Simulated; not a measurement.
# Work function of Cu(511)

A slab of Cu(511) between vacuum on both sides (PBE-D3(BJ), 24 × 10 k-points in the plane). The curve is the electrostatic potential energy of an electron, averaged over planes parallel to the surface; zero is the Fermi level.

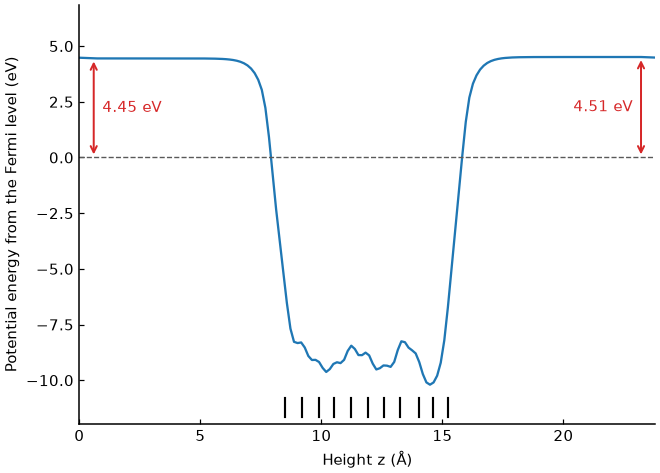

Away from the slab the potential is flat, and its height above the Fermi level is the work function: 4.51 eV on the upper face and 4.45 eV on the lower one. The difference of 0.06 eV is the step that the slab's dipole makes between its two sides. The ticks at the foot mark the 11 atomic layers, 6.7 Å from the first to the last. Near the lower face the layers keep the bulk's spacing, near the upper one they are relaxed. Near the atoms the curve depends on how their cores are smoothed; only its flat parts count here.

Unless a measurement is named, the values are calculated.

The run (SCF and DOS, PBE-D3(BJ), Cu, 11 atoms, k-mesh 24×10×1, cutoff 420 eV) took 7.3 min on 4 threads of Arm Neoverse V1, shared host.
